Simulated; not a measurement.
Run report: AlSiNH6Cl2, molecular dynamics (part 1 of 4)

- system: AlSiNH6Cl2
- method: RKS PBE0-D4/def2-SVP

It belongs to a series of runs on one base structure; here: dynamics from the highest image of the converged band. Figures and captions count atoms from 1; the log counts them from 0 in places.

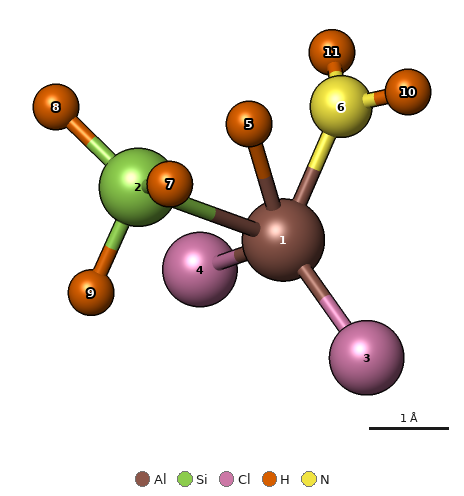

The input geometry (ball-and-stick view, seen at a tilt; atoms are numbered from 1 in the order of the input). Sticks mark near contacts. Bond lengths as drawn: Al–Cl 2.10 Å, Al–H 1.81 Å, Al–N 1.86 Å, Al–Si 2.66 Å, H–N 1.02 Å and H–Si 1.49 to 1.50 Å.

**Input**
```yaml
crystal:
  periodic: [false, false, false]
  atoms:
    - { symbol: Al, position_ang: [-0.871925, -0.240875, -0.777701] }
    - { symbol: Si, position_ang: [1.023055, -0.832459, 0.997515] }
    - { symbol: Cl, position_ang: [-0.118321, -1.116805, -2.535699] }
    - { symbol: Cl, position_ang: [-2.669184, -0.875049, 0.112346] }
    - { symbol: H, position_ang: [0.30139, 0.680844, 0.253931] }
    - { symbol: "N", position_ang: [-0.50315, 1.573824, -0.576056] }
    - { symbol: H, position_ang: [2.444998, -0.77953, 0.543095] }
    - { symbol: H, position_ang: [0.932213, -0.454399, 2.44058] }
    - { symbol: H, position_ang: [0.55222, -2.25157, 0.872524] }
    - { symbol: H, position_ang: [0.031801, 2.097492, -1.266484] }
    - { symbol: H, position_ang: [-1.123198, 2.198629, -0.06405] }
basis:
  gaussian: { orbitals: def2-SVP }
hamiltonian:
  xc: pbe0
  dispersion: d4
md:
  timestep: 0.5
  n_steps: 200
  ensemble: nve
  temperature: 300.0
  initial_velocities: maxwell_boltzmann
  seed: 9270
```

Run on 2 threads of Arm Neoverse V1, 24 GiB of memory available, shared host.

Launch command:
```bash
dft run input.yaml --threads 2 --pin off --max-ram 3072MiB --backend cpu --events-out ev --progress --plain --runs-dir out
```

**Output**
```
Engine: dft, aarch64-unknown-linux-gnu
Functional definition: PBE0
  parameter a = 0.25
  parameter kappa = 0.804
  parameter beta = 0.06672455060314922
  exchange = (1 - a)*pbe_x(kappa = kappa, mu = beta*pi^2/3) + a*exact_x
  correlation = pbe_c(beta = beta)
1177 factors; integrals over basis functions are off by at most 2.7e-4 eV
mean field evaluation 1: about -41076.0570 eV, gradient 5.0e1 eV
mean field evaluation 2: about -41067.0864 eV, gradient 7.6e1 eV
mean field evaluation 4: about -41081.0469 eV, gradient 2.6e0 eV
mean field evaluation 8: about -41081.0784 eV, gradient 1.6e-1 eV
mean field evaluation 16: about -41081.0785 eV, gradient 5.6e-5 eV
mean field -41081.07849250 eV, -1509.7017888441 hartree, gradient 5.6e-5 eV, S^2 0.000000; 0 other end points of the search recorded, 0 dependent functions left out
the calculation of the forces begins
reference -41081.07852267 eV, -1509.7017899528 hartree; 37, 37 occupied and 79, 79 virtual orbitals, 1177 factors
md step     0: t =     0.00 fs  T =   300.0 K  F+E_penalty+E_count = -41081.34991161 eV  E_kin = 0.349002 eV  conserved = -41081.00090961 eV  (26 SCF iters)
these checks for a lower state are left out or cut short: starts, cluster_reference, orbital_swaps, neighbouring_geometries, increment
1177 factors; integrals over basis functions are off by at most 2.8e-4 eV
mean field -41081.07588203 eV, -1509.7016929111 hartree, gradient 5.1e-6 eV, S^2 0.000000; 0 other end points of the search recorded, 0 dependent functions left out
the calculation of the forces begins
reference -41081.07591221 eV, -1509.7016940203 hartree; 37, 37 occupied and 79, 79 virtual orbitals, 1177 factors
md step     1: t =     0.50 fs  T =   297.9 K  F+E_penalty+E_count = -41081.34737645 eV  E_kin = 0.346537 eV  conserved = -41081.00083958 eV  (30 SCF iters)
[... from here on the SCF iterations and repeated set-up lines of each step are left out, up to the last step ...]
md step     2: t =     1.00 fs  T =   292.1 K  F+E_penalty+E_count = -41081.34055163 eV  E_kin = 0.339864 eV  conserved = -41081.00068774 eV  (25 SCF iters)
md step     3: t =     1.50 fs  T =   284.7 K  F+E_penalty+E_count = -41081.33175407 eV  E_kin = 0.331233 eV  conserved = -41081.00052148 eV  (25 SCF iters)
md step     4: t =     2.00 fs  T =   277.8 K  F+E_penalty+E_count = -41081.32356075 eV  E_kin = 0.323157 eV  conserved = -41081.00040343 eV  (25 SCF iters)
md step     5: t =     2.50 fs  T =   272.9 K  F+E_penalty+E_count = -41081.31782481 eV  E_kin = 0.317455 eV  conserved = -41081.00037013 eV  (25 SCF iters)
md step     6: t =     3.00 fs  T =   270.5 K  F+E_penalty+E_count = -41081.31508587 eV  E_kin = 0.314661 eV  conserved = -41081.00042503 eV  (25 SCF iters)
md step     7: t =     3.50 fs  T =   269.9 K  F+E_penalty+E_count = -41081.31450772 eV  E_kin = 0.313966 eV  conserved = -41081.00054123 eV  (25 SCF iters)
md step     8: t =     4.00 fs  T =   269.6 K  F+E_penalty+E_count = -41081.31430964 eV  E_kin = 0.313641 eV  conserved = -41081.00066835 eV  (25 SCF iters)
md step     9: t =     4.50 fs  T =   268.0 K  F+E_penalty+E_count = -41081.31255547 eV  E_kin = 0.311807 eV  conserved = -41081.00074871 eV  (25 SCF iters)
md step    10: t =     5.00 fs  T =   264.2 K  F+E_penalty+E_count = -41081.30806592 eV  E_kin = 0.307332 eV  conserved = -41081.00073415 eV  (23 SCF iters)
md step    11: t =     5.50 fs  T =   258.3 K  F+E_penalty+E_count = -41081.30114786 eV  E_kin = 0.300535 eV  conserved = -41081.00061327 eV  (24 SCF iters)
md step    12: t =     6.00 fs  T =   252.1 K  F+E_penalty+E_count = -41081.29374707 eV  E_kin = 0.293319 eV  conserved = -41081.00042796 eV  (24 SCF iters)
md step    13: t =     6.50 fs  T =   248.0 K  F+E_penalty+E_count = -41081.28876230 eV  E_kin = 0.288495 eV  conserved = -41081.00026773 eV  (24 SCF iters)
md step    14: t =     7.00 fs  T =   247.9 K  F+E_penalty+E_count = -41081.28866666 eV  E_kin = 0.288444 eV  conserved = -41081.00022239 eV  (24 SCF iters)
md step    15: t =     7.50 fs  T =   252.6 K  F+E_penalty+E_count = -41081.29415786 eV  E_kin = 0.293837 eV  conserved = -41081.00032086 eV  (23 SCF iters)
md step    16: t =     8.00 fs  T =   260.7 K  F+E_penalty+E_count = -41081.30373609 eV  E_kin = 0.303229 eV  conserved = -41081.00050687 eV  (24 SCF iters)
md step    17: t =     8.50 fs  T =   269.8 K  F+E_penalty+E_count = -41081.31455608 eV  E_kin = 0.313879 eV  conserved = -41081.00067736 eV  (29 SCF iters)
md step    18: t =     9.00 fs  T =   277.9 K  F+E_penalty+E_count = -41081.32399712 eV  E_kin = 0.323248 eV  conserved = -41081.00074887 eV  (29 SCF iters)
md step    19: t =     9.50 fs  T =   283.9 K  F+E_penalty+E_count = -41081.33095375 eV  E_kin = 0.330252 eV  conserved = -41081.00070146 eV  (28 SCF iters)
md step    20: t =    10.00 fs  T =   288.5 K  F+E_penalty+E_count = -41081.33616714 eV  E_kin = 0.335587 eV  conserved = -41081.00057985 eV  (27 SCF iters)
md step    21: t =    10.50 fs  T =   293.2 K  F+E_penalty+E_count = -41081.34157861 eV  E_kin = 0.341120 eV  conserved = -41081.00045864 eV  (28 SCF iters)
md step    22: t =    11.00 fs  T =   299.8 K  F+E_penalty+E_count = -41081.34918829 eV  E_kin = 0.348782 eV  conserved = -41081.00040621 eV  (29 SCF iters)
md step    23: t =    11.50 fs  T =   309.0 K  F+E_penalty+E_count = -41081.35998827 eV  E_kin = 0.359529 eV  conserved = -41081.00045943 eV  (29 SCF iters)
md step    24: t =    12.00 fs  T =   320.4 K  F+E_penalty+E_count = -41081.37337590 eV  E_kin = 0.372761 eV  conserved = -41081.00061484 eV  (29 SCF iters)
md step    25: t =    12.50 fs  T =   332.1 K  F+E_penalty+E_count = -41081.38719849 eV  E_kin = 0.386366 eV  conserved = -41081.00083293 eV  (28 SCF iters)
md step    26: t =    13.00 fs  T =   341.5 K  F+E_penalty+E_count = -41081.39837620 eV  E_kin = 0.397328 eV  conserved = -41081.00104835 eV  (29 SCF iters)
md step    27: t =    13.50 fs  T =   346.2 K  F+E_penalty+E_count = -41081.40393675 eV  E_kin = 0.402755 eV  conserved = -41081.00118202 eV  (29 SCF iters)
md step    28: t =    14.00 fs  T =   344.8 K  F+E_penalty+E_count = -41081.40222975 eV  E_kin = 0.401064 eV  conserved = -41081.00116594 eV  (29 SCF iters, 3 dispersion substeps)
md step    29: t =    14.50 fs  T =   337.8 K  F+E_penalty+E_count = -41081.39395526 eV  E_kin = 0.392983 eV  conserved = -41081.00097187 eV  (28 SCF iters, 3 dispersion substeps)
md step    30: t =    15.00 fs  T =   328.3 K  F+E_penalty+E_count = -41081.38253148 eV  E_kin = 0.381889 eV  conserved = -41081.00064202 eV  (28 SCF iters, 3 dispersion substeps)
md step    31: t =    15.50 fs  T =   320.7 K  F+E_penalty+E_count = -41081.37336359 eV  E_kin = 0.373070 eV  conserved = -41081.00029370 eV  (25 SCF iters, 3 dispersion substeps)
md step    32: t =    16.00 fs  T =   319.7 K  F+E_penalty+E_count = -41081.37200918 eV  E_kin = 0.371937 eV  conserved = -41081.00007189 eV  (23 SCF iters, 3 dispersion substeps)
md step    33: t =    16.50 fs  T =   328.3 K  F+E_penalty+E_count = -41081.38197178 eV  E_kin = 0.381901 eV  conserved = -41081.00007111 eV  (24 SCF iters, 3 dispersion substeps)
md step    34: t =    17.00 fs  T =   346.4 K  F+E_penalty+E_count = -41081.40329273 eV  E_kin = 0.403013 eV  conserved = -41081.00028019 eV  (23 SCF iters, 3 dispersion substeps)
md step    35: t =    17.50 fs  T =   371.5 K  F+E_penalty+E_count = -41081.43273711 eV  E_kin = 0.432141 eV  conserved = -41081.00059607 eV  (25 SCF iters, 3 dispersion substeps)
md step    36: t =    18.00 fs  T =   399.3 K  F+E_penalty+E_count = -41081.46536332 eV  E_kin = 0.464472 eV  conserved = -41081.00089107 eV  (24 SCF iters, 3 dispersion substeps)
md step    37: t =    18.50 fs  T =   425.8 K  F+E_penalty+E_count = -41081.49648168 eV  E_kin = 0.495403 eV  conserved = -41081.00107842 eV  (30 SCF iters, 3 dispersion substeps)
md step    38: t =    19.00 fs  T =   448.6 K  F+E_penalty+E_count = -41081.52300536 eV  E_kin = 0.521866 eV  conserved = -41081.00113978 eV  (29 SCF iters, 3 dispersion substeps)
md step    39: t =    19.50 fs  T =   466.5 K  F+E_penalty+E_count = -41081.54376700 eV  E_kin = 0.542656 eV  conserved = -41081.00111125 eV  (30 SCF iters, 3 dispersion substeps)
md step    40: t =    20.00 fs  T =   479.6 K  F+E_penalty+E_count = -41081.55899205 eV  E_kin = 0.557943 eV  conserved = -41081.00104928 eV  (27 SCF iters, 3 dispersion substeps)
md step    41: t =    20.50 fs  T =   488.6 K  F+E_penalty+E_count = -41081.56943703 eV  E_kin = 0.568436 eV  conserved = -41081.00100134 eV  (29 SCF iters, 3 dispersion substeps)
md step    42: t =    21.00 fs  T =   494.0 K  F+E_penalty+E_count = -41081.57567074 eV  E_kin = 0.574684 eV  conserved = -41081.00098640 eV  (29 SCF iters, 3 dispersion substeps)
md step    43: t =    21.50 fs  T =   495.8 K  F+E_penalty+E_count = -41081.57777670 eV  E_kin = 0.576781 eV  conserved = -41081.00099588 eV  (29 SCF iters, 3 dispersion substeps)
md step    44: t =    22.00 fs  T =   493.8 K  F+E_penalty+E_count = -41081.57550341 eV  E_kin = 0.574503 eV  conserved = -41081.00100059 eV  (29 SCF iters, 3 dispersion substeps)
md step    45: t =    22.50 fs  T =   488.1 K  F+E_penalty+E_count = -41081.56875151 eV  E_kin = 0.567793 eV  conserved = -41081.00095893 eV  (29 SCF iters, 3 dispersion substeps)
md step    46: t =    23.00 fs  T =   479.1 K  F+E_penalty+E_count = -41081.55821642 eV  E_kin = 0.557380 eV  conserved = -41081.00083654 eV  (25 SCF iters, 3 dispersion substeps)
md step    47: t =    23.50 fs  T =   468.7 K  F+E_penalty+E_count = -41081.54590380 eV  E_kin = 0.545276 eV  conserved = -41081.00062747 eV  (25 SCF iters, 3 dispersion substeps)
md step    48: t =    24.00 fs  T =   459.7 K  F+E_penalty+E_count = -41081.53517093 eV  E_kin = 0.534796 eV  conserved = -41081.00037512 eV  (25 SCF iters, 3 dispersion substeps)
md step    49: t =    24.50 fs  T =   455.4 K  F+E_penalty+E_count = -41081.53000336 eV  E_kin = 0.529834 eV  conserved = -41081.00016888 eV  (24 SCF iters, 3 dispersion substeps)
md step    50: t =    25.00 fs  T =   458.6 K  F+E_penalty+E_count = -41081.53362083 eV  E_kin = 0.533520 eV  conserved = -41081.00010113 eV  (23 SCF iters, 3 dispersion substeps)
md step    51: t =    25.50 fs  T =   470.1 K  F+E_penalty+E_count = -41081.54707774 eV  E_kin = 0.546872 eV  conserved = -41081.00020590 eV  (24 SCF iters, 3 dispersion substeps)
md step    52: t =    26.00 fs  T =   488.5 K  F+E_penalty+E_count = -41081.56876312 eV  E_kin = 0.568333 eV  conserved = -41081.00043032 eV  (23 SCF iters, 3 dispersion substeps)
md step    53: t =    26.50 fs  T =   511.1 K  F+E_penalty+E_count = -41081.59520775 eV  E_kin = 0.594539 eV  conserved = -41081.00066887 eV  (25 SCF iters, 3 dispersion substeps)
md step    54: t =    27.00 fs  T =   534.5 K  F+E_penalty+E_count = -41081.62268881 eV  E_kin = 0.621856 eV  conserved = -41081.00083273 eV  (28 SCF iters, 3 dispersion substeps)
md step    55: t =    27.50 fs  T =   556.8 K  F+E_penalty+E_count = -41081.64860796 eV  E_kin = 0.647711 eV  conserved = -41081.00089691 eV  (29 SCF iters, 3 dispersion substeps)
md step    56: t =    28.00 fs  T =   576.8 K  F+E_penalty+E_count = -41081.67191671 eV  E_kin = 0.671018 eV  conserved = -41081.00089852 eV  (29 SCF iters, 3 dispersion substeps)
md step    57: t =    28.50 fs  T =   594.6 K  F+E_penalty+E_count = -41081.69259251 eV  E_kin = 0.691694 eV  conserved = -41081.00089807 eV  (28 SCF iters, 3 dispersion substeps)
md step    58: t =    29.00 fs  T =   610.1 K  F+E_penalty+E_count = -41081.71073239 eV  E_kin = 0.709798 eV  conserved = -41081.00093448 eV  (28 SCF iters, 3 dispersion substeps)
md step    59: t =    29.50 fs  T =   623.1 K  F+E_penalty+E_count = -41081.72593244 eV  E_kin = 0.724930 eV  conserved = -41081.00100268 eV  (28 SCF iters, 3 dispersion substeps)
md step    60: t =    30.00 fs  T =   632.9 K  F+E_penalty+E_count = -41081.73732159 eV  E_kin = 0.736260 eV  conserved = -41081.00106185 eV  (28 SCF iters, 3 dispersion substeps)
md step    61: t =    30.50 fs  T =   638.8 K  F+E_penalty+E_count = -41081.74417025 eV  E_kin = 0.743113 eV  conserved = -41081.00105729 eV  (27 SCF iters, 3 dispersion substeps)
md step    62: t =    31.00 fs  T =   641.0 K  F+E_penalty+E_count = -41081.74670007 eV  E_kin = 0.745747 eV  conserved = -41081.00095338 eV  (28 SCF iters, 3 dispersion substeps)
md step    63: t =    31.50 fs  T =   641.2 K  F+E_penalty+E_count = -41081.74662879 eV  E_kin = 0.745876 eV  conserved = -41081.00075241 eV  (28 SCF iters, 3 dispersion substeps)
md step    64: t =    32.00 fs  T =   641.8 K  F+E_penalty+E_count = -41081.74714563 eV  E_kin = 0.746647 eV  conserved = -41081.00049847 eV  (24 SCF iters, 3 dispersion substeps)
md step    65: t =    32.50 fs  T =   646.4 K  F+E_penalty+E_count = -41081.75224122 eV  E_kin = 0.751973 eV  conserved = -41081.00026799 eV  (24 SCF iters, 3 dispersion substeps)
md step    66: t =    33.00 fs  T =   657.9 K  F+E_penalty+E_count = -41081.76552525 eV  E_kin = 0.765376 eV  conserved = -41081.00014970 eV  (23 SCF iters, 3 dispersion substeps)
md step    67: t =    33.50 fs  T =   677.9 K  F+E_penalty+E_count = -41081.78884152 eV  E_kin = 0.788627 eV  conserved = -41081.00021454 eV  (24 SCF iters, 3 dispersion substeps)
md step    68: t =    34.00 fs  T =   705.5 K  F+E_penalty+E_count = -41081.82116743 eV  E_kin = 0.820691 eV  conserved = -41081.00047686 eV  (25 SCF iters, 3 dispersion substeps)
md step    69: t =    34.50 fs  T =   737.1 K  F+E_penalty+E_count = -41081.85839416 eV  E_kin = 0.857525 eV  conserved = -41081.00086920 eV  (24 SCF iters, 3 dispersion substeps)
md step    70: t =    35.00 fs  T =   767.7 K  F+E_penalty+E_count = -41081.89436292 eV  E_kin = 0.893105 eV  conserved = -41081.00125832 eV  (29 SCF iters, 3 dispersion substeps)
md step    71: t =    35.50 fs  T =   792.0 K  F+E_penalty+E_count = -41081.92290265 eV  E_kin = 0.921396 eV  conserved = -41081.00150658 eV  (28 SCF iters, 3 dispersion substeps)
md step    72: t =    36.00 fs  T =   806.7 K  F+E_penalty+E_count = -41081.93995731 eV  E_kin = 0.938419 eV  conserved = -41081.00153801 eV  (29 SCF iters, 3 dispersion substeps)
md step    73: t =    36.50 fs  T =   811.0 K  F+E_penalty+E_count = -41081.94479305 eV  E_kin = 0.943424 eV  conserved = -41081.00136894 eV  (29 SCF iters, 3 dispersion substeps)
md step    74: t =    37.00 fs  T =   806.9 K  F+E_penalty+E_count = -41081.93981274 eV  E_kin = 0.938728 eV  conserved = -41081.00108447 eV  (29 SCF iters, 3 dispersion substeps)
md step    75: t =    37.50 fs  T =   798.1 K  F+E_penalty+E_count = -41081.92927385 eV  E_kin = 0.928481 eV  conserved = -41081.00079324 eV  (29 SCF iters, 3 dispersion substeps)
md step    76: t =    38.00 fs  T =   788.3 K  F+E_penalty+E_count = -41081.91763726 eV  E_kin = 0.917061 eV  conserved = -41081.00057658 eV  (24 SCF iters, 3 dispersion substeps)
md step    77: t =    38.50 fs  T =   780.4 K  F+E_penalty+E_count = -41081.90828527 eV  E_kin = 0.907819 eV  conserved = -41081.00046607 eV  (25 SCF iters, 3 dispersion substeps)
md step    78: t =    39.00 fs  T =   775.8 K  F+E_penalty+E_count = -41081.90297517 eV  E_kin = 0.902524 eV  conserved = -41081.00045090 eV  (24 SCF iters, 3 dispersion substeps)
md step    79: t =    39.50 fs  T =   774.9 K  F+E_penalty+E_count = -41081.90197749 eV  E_kin = 0.901482 eV  conserved = -41081.00049502 eV  (23 SCF iters, 3 dispersion substeps)
md step    80: t =    40.00 fs  T =   777.1 K  F+E_penalty+E_count = -41081.90462781 eV  E_kin = 0.904072 eV  conserved = -41081.00055608 eV  (24 SCF iters, 3 dispersion substeps)
md step    81: t =    40.50 fs  T =   781.7 K  F+E_penalty+E_count = -41081.91000007 eV  E_kin = 0.909403 eV  conserved = -41081.00059674 eV  (24 SCF iters, 3 dispersion substeps)
md step    82: t =    41.00 fs  T =   788.2 K  F+E_penalty+E_count = -41081.91749745 eV  E_kin = 0.916902 eV  conserved = -41081.00059541 eV  (26 SCF iters, 3 dispersion substeps)
md step    83: t =    41.50 fs  T =   796.5 K  F+E_penalty+E_count = -41081.92718203 eV  E_kin = 0.926624 eV  conserved = -41081.00055822 eV  (23 SCF iters, 3 dispersion substeps)
md step    84: t =    42.00 fs  T =   807.3 K  F+E_penalty+E_count = -41081.93965021 eV  E_kin = 0.939122 eV  conserved = -41081.00052847 eV  (23 SCF iters, 3 dispersion substeps)
md step    85: t =    42.50 fs  T =   820.7 K  F+E_penalty+E_count = -41081.95534599 eV  E_kin = 0.954772 eV  conserved = -41081.00057363 eV  (23 SCF iters, 3 dispersion substeps)
md step    86: t =    43.00 fs  T =   836.2 K  F+E_penalty+E_count = -41081.97353687 eV  E_kin = 0.972793 eV  conserved = -41081.00074433 eV  (24 SCF iters, 3 dispersion substeps)
md step    87: t =    43.50 fs  T =   851.5 K  F+E_penalty+E_count = -41081.99158470 eV  E_kin = 0.990558 eV  conserved = -41081.00102644 eV  (28 SCF iters, 3 dispersion substeps)
md step    88: t =    44.00 fs  T =   862.9 K  F+E_penalty+E_count = -41082.00521023 eV  E_kin = 1.003884 eV  conserved = -41081.00132652 eV  (28 SCF iters, 3 dispersion substeps)
md step    89: t =    44.50 fs  T =   866.8 K  F+E_penalty+E_count = -41082.00992926 eV  E_kin = 1.008416 eV  conserved = -41081.00151338 eV  (29 SCF iters, 3 dispersion substeps)
md step    90: t =    45.00 fs  T =   860.9 K  F+E_penalty+E_count = -41082.00304367 eV  E_kin = 1.001556 eV  conserved = -41081.00148759 eV  (29 SCF iters, 3 dispersion substeps)
md step    91: t =    45.50 fs  T =   845.8 K  F+E_penalty+E_count = -41081.98515478 eV  E_kin = 0.983923 eV  conserved = -41081.00123138 eV  (29 SCF iters, 3 dispersion substeps)
md step    92: t =    46.00 fs  T =   824.9 K  F+E_penalty+E_count = -41081.96042185 eV  E_kin = 0.959606 eV  conserved = -41081.00081621 eV  (28 SCF iters, 3 dispersion substeps)
md step    93: t =    46.50 fs  T =   803.8 K  F+E_penalty+E_count = -41081.93543361 eV  E_kin = 0.935060 eV  conserved = -41081.00037335 eV  (23 SCF iters, 3 dispersion substeps)
md step    94: t =    47.00 fs  T =   788.4 K  F+E_penalty+E_count = -41081.91716234 eV  E_kin = 0.917119 eV  conserved = -41081.00004313 eV  (24 SCF iters, 3 dispersion substeps)
md step    95: t =    47.50 fs  T =   783.0 K  F+E_penalty+E_count = -41081.91078962 eV  E_kin = 0.910865 eV  conserved = -41080.99992480 eV  (24 SCF iters, 3 dispersion substeps)
md step    96: t =    48.00 fs  T =   789.2 K  F+E_penalty+E_count = -41081.91817375 eV  E_kin = 0.918129 eV  conserved = -41081.00004500 eV  (24 SCF iters, 3 dispersion substeps)
md step    97: t =    48.50 fs  T =   805.5 K  F+E_penalty+E_count = -41081.93744880 eV  E_kin = 0.937097 eV  conserved = -41081.00035167 eV  (23 SCF iters, 3 dispersion substeps)
md step    98: t =    49.00 fs  T =   827.9 K  F+E_penalty+E_count = -41081.96383493 eV  E_kin = 0.963099 eV  conserved = -41081.00073623 eV  (23 SCF iters, 3 dispersion substeps)
md step    99: t =    49.50 fs  T =   851.2 K  F+E_penalty+E_count = -41081.99131863 eV  E_kin = 0.990245 eV  conserved = -41081.00107366 eV  (29 SCF iters, 3 dispersion substeps)
md step   100: t =    50.00 fs  T =   871.0 K  F+E_penalty+E_count = -41082.01457763 eV  E_kin = 1.013309 eV  conserved = -41081.00126828 eV  (29 SCF iters, 3 dispersion substeps)
md step   101: t =    50.50 fs  T =   884.7 K  F+E_penalty+E_count = -41082.03045316 eV  E_kin = 1.029165 eV  conserved = -41081.00128808 eV  (28 SCF iters, 3 dispersion substeps)
```

Run time: the PBE0-D4/def2-SVP dynamics run behind this (11 atoms in its input) took 12 min on 2 threads of Arm Neoverse V1. The machine was shared, so the time is rough. The program was a development build.
